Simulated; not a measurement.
# What NaTaS3 (model cell, started as cubic perovskite with Ta in the octahedra) distorts into, part 2 of 3

Wanted: the energy along a soft mode of NaTaS3 (model cell, started as cubic perovskite with Ta in the octahedra) and the structure at the end.

DFT PBE, scalar-relativistic, plane waves, PAW; PAW set soft_1.

So far, highest frequency on the path or at a solved wavevector (cm⁻¹): step 2 (the dispersion) 493. Also lowest frequency on the path (cm⁻¹): step 2 -143.

The structure was built from a prototype and need not be the compound's stable phase.

## 4. The mode frozen in, largest atomic shift 0.04 Å

The atoms are moved along the unstable eigenvector, the largest shift by 0.04 Å, with the cell fixed.

input.yaml reads:

```yaml
crystal:
  lattice:
    - [4.8341712185, 4.8341712185, 0.0]
    - [4.8341712185, 0.0, 4.8341712185]
    - [4.8341712185, 0.0, -4.8341712185]
  atoms:
    - { symbol: Na, position: [0.0, 0.0, 0.0] }
    - { symbol: Na, position: [0.0, 0.5, 0.5] }
    - { symbol: Ta, position: [0.5, 0.25, 0.75] }
    - { symbol: Ta, position: [0.5, 0.75, 0.25] }
    - { symbol: S, position: [0.5, 0.0020686069, -0.0020686069] }
    - { symbol: S, position: [0.5, 0.4979313931, 0.5020686069] }
    - { symbol: S, position: [-0.0082744277, 0.5041372138, 0.0041372138] }
    - { symbol: S, position: [0.0082744277, -0.0041372138, 0.4958627862] }
    - { symbol: S, position: [0.5, 0.0020686069, 0.5020686069] }
    - { symbol: S, position: [0.5, 0.4979313931, -0.0020686069] }
kpoints:
  mp_grid: { grid: [8, 8, 8] }
hamiltonian:
  xc: pbe
  pseudopotentials: { kind: paw, paw: { folder: soft_1 } }
scf:
  occupations: { method: methfessel_paxton, width: 0.2 }
output:
  forces: true
  stress: true
  eigenvalues: true
```

On the command line:

```bash
$ dft run input.yaml --threads 4 --pin off --max-ram 16384MiB --backend cpu --events-out ev --progress --plain --runs-dir out
```

Numbers of over 12 decimals in the logs are rounded to 6 here.

The program printed:

```text
[...]
Crystal: 10 atoms, lattice volume = 225.942 Å³
Basis set: ecut = 420 eV, 4477 PW (Γ), exchange–correlation on 96×96×96 points (8 copies of the dense FFT grid, shifted against one another)
Bands: 50, of which v1, the nominal top of the filled ones, is band 40 counted from 1 (39 counted from 0)
Symmetry: 16 space group operations
[...]
k-points: 59 of 512
[...]
k-point 0: bands = [... 36 lower, 5.5535, 5.6846, 5.6846, 5.7283, 6.3305, 6.3712, 6.3712, 8.1954, ... 6 higher]
  k-point 1: bands = [... 36 lower, 5.3647, 6.0414, 6.0528, 6.1555, 6.2322, 6.3317, 6.3564, 8.4650, ... 6 higher]
  k-point 2: bands = [... 36 lower, 5.1709, 5.9038, 5.9220, 6.0725, 6.6030, 6.7523, 6.7681, 8.4682, ... 6 higher]
  k-point 58: bands = [... 36 lower, 4.5549, 5.3817, 5.3817, 5.7840, 6.3044, 8.2397, 8.5898, 8.5898, ... 6 higher]
[key lines of the parts left out:]
SCF converged after 10 iterations
Free energy (F): -28260.259469 eV
Fermi energy:    6.215108 eV
P = ⅓ Tr σ = 0.0144 GPa (0.144 kbar)
```

Run time: 13 s. Hardware: 4 threads of Arm Neoverse V1, shared host; peak memory 0.87 GiB; 50 s of CPU time.

Numbers from this step:

- pressure: 0.01437 GPa
- gap on the k-mesh: 0.01860 eV
- energy from the undistorted cell: -0.961 meV/atom

The energy, extrapolated to zero smearing, is -0.96 meV/atom against the undistorted cell.

The run ends at a pressure of 0.01 GPa, with forces up to 0.043 eV/Å.

## 5. Energy along the mode, all amplitudes (two of the runs are shown above)

An imaginary frequency means negative curvature, so the energy should fall and then rise again as anharmonic terms take over.

This step gave:

```yaml
depth_at_the_lowest_point_sampled: 0.961 meV/atom
largest_atomic_shift_at_that_point: 0.04 Å
```

Table of energy from the parent by largest atomic shift:

```
largest atomic shift (Å)  energy from the parent (meV/atom)
                  0.0000                                  0
                  0.0400                             -0.961
                  0.0800                              0.131
                  0.1400                               14.3
```

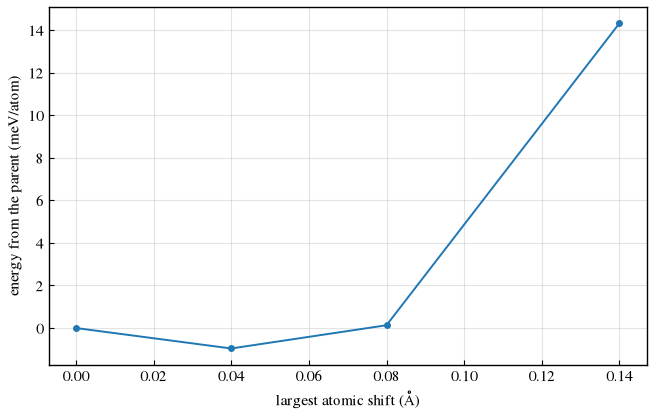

Energy from the parent, plotted against largest atomic shift.

Displacement at unit largest shift by atom:

```
atom  x (Å)  y (Å)  z (Å)  size
 Na1   0.00   0.00   0.00  0.00
 Na2   0.00   0.00   0.00  0.00
 Ta3   0.00   0.00   0.00  0.00
 Ta4   0.00   0.00   0.00  0.00
  S5   0.00   0.00   0.50  0.50
  S6   0.00   0.00  -0.50  0.50
  S7   0.00  -1.00   0.00  1.00
  S8   0.00   1.00   0.00  1.00
  S9   0.50   0.00   0.00  0.50
 S10  -0.50   0.00   0.00  0.50
```

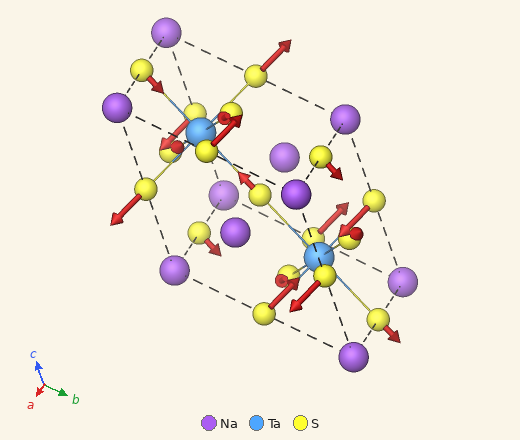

Displacement at unit largest shift as arrows, the longest 1 Å. Some periodic images of atoms are drawn too.

The lowest of the steps tried is at 0.04 Å, 0.961 meV/atom below the parent; the bottom of the well need not coincide with a step.

## 6. Relaxing from the distorted cell

Starting from the lowest point found, all atoms and the cell are let go, so that strain and other modes of the same symmetry can join in.

Changes to input.yaml since step 4:

```diff
@@ -27 +27,6 @@
   eigenvalues: true
+relax:
+  adjacent_minimum: "off"
+  f_tol: 0.002
+  max_steps: 120
+  cell: { stress_tol: 0.03 }
```

The program printed:

```text
[...]
Crystal: 10 atoms, lattice volume = 225.942 Å³
Basis set: ecut = 420 eV, 4477 PW (Γ), exchange–correlation on 96×96×96 points (8 copies of the dense FFT grid, shifted against one another)
Bands: 50, of which v1, the nominal top of the filled ones, is band 40 counted from 1 (39 counted from 0)
Symmetry: 16 space group operations
[...]
k-points: 59 of 512
[...]
SCF iter   1: F=—  HF=-28261.027755 eV  |F-HF|=—  |Δ(HF+E_count)|=         —  Δρ=3.74e-2  dr2=2.17e0  ethr=3.10e-3  ⟨swp⟩=8.1  Hψ=12369  notcnv=0
[...]
SCF iter  10: F=-28260.259469 eV  HF=-28260.259469 eV  |F-HF|=1.12e-8  |Δ(HF+E_count)|=   1.44e-7  S|Δr|=    0.00e0  Δρ=1.78e-6  dr2=7.43e-9  ethr=1.25e-10  ⟨swp⟩=12.8  Hψ=12151  notcnv=0
SCF 1 converged in 10 iterations: F = -28260.259469 eV  dr2 = 7.43e-9
[...]
relax step   1: F+E_penalty+E_count = -28260.25946917 eV  Δ(F+E_penalty+E_count) = +0.000e0 eV  max|allowed force component| = 4.311e-2 eV/Å  Δτ_max = 0.0000 Å  P = +0.014 GPa  Ω = 225.942 Å³  (10 SCF iters, dr2 threshold 1.00e-7 eV, accepted)
Crystal: 10 atoms, lattice volume = 226.024 Å³
[...]
SCF iter   5: F=-28260.259818 eV  HF=-28260.259818 eV  |F-HF|=2.59e-8  |Δ(HF+E_count)|=   8.30e-8  S|Δr|=    0.00e0  Δρ=2.55e-6  dr2=3.48e-8  ethr=1.45e-10  ⟨swp⟩=4.6  Hψ=11181  notcnv=0
SCF 2 converged in 5 iterations: F = -28260.259818 eV  dr2 = 3.48e-8
relax step   2: F+E_penalty+E_count = -28260.25981808 eV  Δ(F+E_penalty+E_count) = -3.489e-4 eV  max|allowed force component| = 3.497e-2 eV/Å  Δτ_max = 0.0027 Å  P = -0.003 GPa  Ω = 226.024 Å³  energy of the carried Pulay correction = -8.805e-6 eV  (5 SCF iters, dr2 threshold 1.16e-7 eV, accepted)
Crystal: 10 atoms, lattice volume = 226.040 Å³
[...]
SCF iter   6: F=-28260.260056 eV  HF=-28260.260056 eV  |F-HF|=2.00e-9  |Δ(HF+E_count)|=   4.43e-8  S|Δr|=    0.00e0  Δρ=3.26e-6  dr2=1.88e-8  ethr=9.55e-11  ⟨swp⟩=7.5  Hψ=12325  notcnv=0
SCF 3 converged in 6 iterations: F = -28260.260056 eV  dr2 = 1.88e-8
relax step   3: F+E_penalty+E_count = -28260.26005631 eV  Δ(F+E_penalty+E_count) = -2.382e-4 eV  max|allowed force component| = 3.029e-2 eV/Å  Δτ_max = 0.0105 Å  P = +0.053 GPa  Ω = 226.040 Å³  energy of the carried Pulay correction = -1.055e-5 eV  (6 SCF iters, dr2 threshold 7.64e-8 eV, accepted)
[...]
relax step   4: F+E_penalty+E_count = -28260.26017381 eV  Δ(F+E_penalty+E_count) = -1.175e-4 eV  max|allowed force component| = 1.344e-2 eV/Å  Δτ_max = 0.0043 Å  P = -0.023 GPa  Ω = 226.180 Å³  energy of the carried Pulay correction = -2.540e-5 eV  (6 SCF iters, dr2 threshold 5.73e-8 eV, accepted)
[...]
relax step   5: F+E_penalty+E_count = -28260.26015119 eV  Δ(F+E_penalty+E_count) = +2.262e-5 eV  max|allowed force component| = 2.189e-2 eV/Å  Δτ_max = 0.0012 Å  P = -0.003 GPa  Ω = 226.121 Å³  energy of the carried Pulay correction = -1.917e-5 eV  (5 SCF iters, dr2 threshold 1.13e-8 eV, rejected (line search))
[...]
relax step   6: F+E_penalty+E_count = -28260.26019581 eV  Δ(F+E_penalty+E_count) = -2.200e-5 eV  max|allowed force component| = 2.165e-3 eV/Å  Δτ_max = 0.0006 Å  P = -0.002 GPa  Ω = 226.128 Å³  energy of the carried Pulay correction = -1.989e-5 eV  (7 SCF iters, accepted)
[...]
relax step   7: F+E_penalty+E_count = -28260.26019580 eV  Δ(F+E_penalty+E_count) = +1.043e-8 eV  max|allowed force component| = 9.790e-4 eV/Å  Δτ_max = 0.0003 Å  P = -0.001 GPa  Ω = 226.129 Å³  energy of the carried Pulay correction = -2.003e-5 eV  (6 SCF iters, dr2 threshold 2.93e-10 eV, accepted)
[...]
SCF iter   6: F=-28260.260220 eV  HF=-28260.260220 eV  |F-HF|=7.28e-12  |Δ(HF+E_count)|=  4.73e-11  S|Δr|=    0.00e0  Δρ=5.56e-8  dr2=3.92e-12  ethr=1.00e-12  ⟨swp⟩=5.5  Hψ=12942  notcnv=0
SCF 8 converged in 6 iterations: F = -28260.260220 eV  dr2 = 3.92e-12
relax step   8: F+E_penalty+E_count = -28260.26022013 eV  Δ(F+E_penalty+E_count) = -2.433e-5 eV  max|allowed force component| = 9.805e-4 eV/Å  Δτ_max = 0.0000 Å  P = -0.001 GPa  Ω = 226.129 Å³  stress off target by 1.26e-3 GPa  SCF on the basis re-selected at this cell (its energy is not comparable with the rows above)  (6 SCF iters)
basis re-selected at this cell: Δ(F+E_penalty+E_count) = -2.433e-5 eV, ΔP = -0.000 GPa vs the last step (what re-selecting the basis moved, of the pressure what is left beyond the Pulay correction that the steps carried, after the strain that the cell walked since its last selection, with what the two solves' SCF thresholds leave and, on support functions, any second-order correction that the steps lacked; it is no m [...]
SCF converged after 6 iterations
[...]
Free energy (F): -28260.260220 eV
[...]
Internal energy: -28260.268264 eV  (E = F + TS)
E sigma→0 (E₀):  -28260.262231 eV
Entropy (-TS):   0.008044 eV (0.804 meV/atom)
Fermi energy:    6.205783 eV
[...]
--- Forces (eV/Å), atoms counted from 1 ---
  atom   1  Na     0.00000000     0.00000000     0.00000000
  atom   2  Na     0.00000000     0.00000000     0.00000000
  atom   3  Ta     0.00000000     0.00000000     0.00000000
  atom   4  Ta     0.00000000    -0.00000000     0.00000000
  atom   5  S     -0.00000000     0.00000000    -0.00049769
  atom   6  S      0.00000000     0.00000000     0.00049769
  atom   7  S      0.00000000     0.00098048     0.00000000
  atom   8  S      0.00000000    -0.00098048     0.00000000
  atom   9  S     -0.00049769     0.00000000     0.00000000
  atom  10  S      0.00049769     0.00000000     0.00000000
  max |Σ_I F_I| component: 3.25e-18 eV/Å
--- Stress (GPa, compression-positive) ---
       -0.001262       0.000000       0.000000
        0.000000      -0.000804       0.000000
        0.000000       0.000000      -0.001262
  P = ⅓ Tr σ = -0.0011 GPa (-0.011 kbar)
--- Band table (eV; the first three rows and the last of 59) ---
  k-point 0: bands = [... 36 lower, 5.5448, 5.6577, 5.6577, 5.7205, 6.3232, 6.3824, 6.3824, 8.1781, ... 6 higher]
  k-point 1: bands = [... 36 lower, 5.3565, 6.0006, 6.0123, 6.1478, 6.2255, 6.3579, 6.3814, 8.4473, ... 6 higher]
  k-point 2: bands = [... 36 lower, 5.1629, 5.8818, 5.9093, 6.0573, 6.6035, 6.7493, 6.7731, 8.4592, ... 6 higher]
  k-point 58: bands = [... 36 lower, 4.5482, 5.3743, 5.3743, 5.7754, 6.2974, 8.2317, 8.5729, 8.5729, ... 6 higher]
--- Relaxed structure (7 steps of the walk, 6 accepted, 1 SCFs on fresh bases) ---
  F+E_penalty+E_count = -28260.26022013 eV   max|allowed force component| = 9.805e-4 eV/Å   (the final SCF, on the basis selected at the relaxed cell)
  cell:  # Å, volume = 226.1294 Å³
    - [4.833602, 4.839330, 0.0]
    - [4.833602, 0.0, 4.833602]
    - [4.833602, 0.0, -4.833602]
  atoms:
    - { symbol: Na, position: [0, 0, 0] }
    - { symbol: Na, position: [0, 0.5, 0.5] }
    - { symbol: Ta, position: [0.5, 0.25, 0.75] }
    - { symbol: Ta, position: [0.5, 0.75, 0.25] }
    - { symbol: S, position: [0.5, 0.00256234, -0.00256234] }
    - { symbol: S, position: [0.5, 0.497438, 0.502562] }
    - { symbol: S, position: [-0.010287, 0.505143, 0.00514346] }
    - { symbol: S, position: [0.010287, -0.00514346, 0.494857] }
    - { symbol: S, position: [0.5, 0.00256234, 0.502562] }
    - { symbol: S, position: [0.5, 0.497438, -0.00256234] }
```

The job ended after 85 s (4 threads; peak memory 0.92 GiB).

The steps of the relaxation:

```
step  energy less that of the first step (eV)  largest force component (eV/Å)  pressure (GPa)  volume (Å³)
   1                                   0.0000                          0.0431            0.01       225.94
   2                                  -0.0003                          0.0350            0.00       226.02
   3                                  -0.0006                          0.0303            0.05       226.04
   4                                  -0.0007                          0.0134           -0.02       226.18
   5                                  -0.0007                          0.0219            0.00       226.12
   6                                  -0.0007                          0.0022            0.00       226.13
   7                                  -0.0007                          0.0010            0.00       226.13
  8*                                  -0.0008                          0.0010            0.00       226.13
```

Relaxation steps marked * repeat the geometry before them on a plane-wave basis chosen anew for their cell, so energy and pressure can jump there. Relaxation step 5 was tried and not accepted.

Forces are held to the 16 operations that the run works with; a distortion that breaks them can't arise in this run.

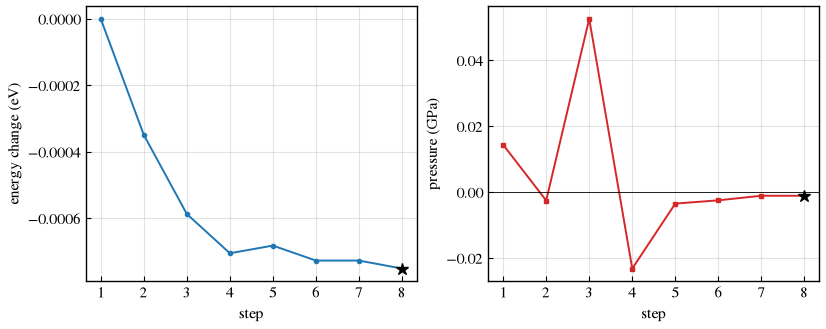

Energy and pressure along the relaxation. Stars mark steps on a basis chosen anew.

```
conventional cell, symmetrised  before  after  change
                         a (Å)   6.837  6.836  -0.0 %
                         b (Å)   6.837  6.836  -0.0 %
                         c (Å)   9.668  9.679  +0.1 %
              volume (Å³/atom)   22.59  22.61  +0.1 %
```

Numbers from this step:

* pressure: -0.001110 GPa
* volume per atom: 22.61 Å³
* gap on the k-mesh: 0.01982 eV

The distorted start has space group I4/mmm; the relaxation ends in I4/mmm.

## 7. The new phase in its own primitive cell

The relaxed structure is symmetrised, reduced to its primitive cell and relaxed tightly, as its phonons need.

input.yaml, the sections that differ from step 6:

```yaml
crystal:
  lattice:
    - [-3.4178727514, 3.4178727514, 4.8393296608]
    - [3.4178727514, -3.4178727514, 4.8393296608]
    - [3.4178727514, 3.4178727514, -4.8393296608]
  atoms:
    - { symbol: Na, position: [0.75, 0.25, 0.5] }
    - { symbol: Na, position: [0.25, 0.75, 0.5] }
    - { symbol: Ta, position: [0.0, 0.0, 0.0] }
    - { symbol: Ta, position: [0.5, 0.5, 0.0] }
    - { symbol: S, position: [0.7525623402, 0.2474376598, 0.0] }
    - { symbol: S, position: [0.2474376598, 0.7525623402, 0.0] }
    - { symbol: S, position: [0.7448565437, 0.7448565437, 0.0] }
    - { symbol: S, position: [0.2551434563, 0.2551434563, 0.0] }
    - { symbol: S, position: [0.2474376598, 0.2474376598, 0.4948753195] }
    - { symbol: S, position: [0.7525623402, 0.7525623402, 0.5051246805] }
relax:
  adjacent_minimum: "off"
  f_tol: 0.001
  max_steps: 60
  cell: { stress_tol: 0.01 }
# kpoints, hamiltonian, scf, output: as in step 6
```

The program printed:

```text
[...]
Crystal: 10 atoms, lattice volume = 226.129 Å³
Basis set: ecut = 420 eV, 4477 PW (Γ), exchange–correlation on 96×96×96 points (8 copies of the dense FFT grid, shifted against one another)
Bands: 50, of which v1, the nominal top of the filled ones, is band 40 counted from 1 (39 counted from 0)
Symmetry: 16 space group operations
[...]
k-points: 59 of 512
[...]
- { symbol: Na, position: [0.250000, 0.75, 0.5] }
    - { symbol: Ta, position: [0, 0, 0] }
    - { symbol: Ta, position: [0.5, 0.5, 0] }
    - { symbol: S, position: [0.752559, 0.247441, 0.0] }
    - { symbol: S, position: [0.247441, 0.752559, 0.0] }
    - { symbol: S, position: [0.744863, 0.744863, 0] }
    - { symbol: S, position: [0.255137, 0.255137, 0] }
    - { symbol: S, position: [0.247441, 0.247441, 0.494882] }
    - { symbol: S, position: [0.752559, 0.752559, 0.505118] }
[key lines of the parts left out:]
SCF converged after 7 iterations
Free energy (F): -28260.260221 eV
Fermi energy:    6.206025 eV
P = ⅓ Tr σ = 0.0002 GPa (0.002 kbar)
```

The job ended after 34 s (4 threads; peak memory 0.91 GiB).

Little changed from the start: no atom moved by 0.005 Å and no cell edge by 0.1 %.

This step gave:

* pressure: 2.49e-4 GPa
* gap on the k-mesh: 0.01985 eV
* direct gap on mesh: 0.01985 eV

The largest force component left is 0.65 meV/Å and the pressure is 0.000 GPa, within the tolerances set. The cell now holds 22.61 Å³/atom.

(Part 2 of 3 ends here.)

[Logs are printed without paths, hosts, clocks, repeated set-up lines and the standing remarks that a program may print on its own settings, such as how far it seeks lower states.]

[Hosts, paths, dates, database ids (printed as entryN), source tags and the programs' standing remarks are cut or masked in the printed files.]
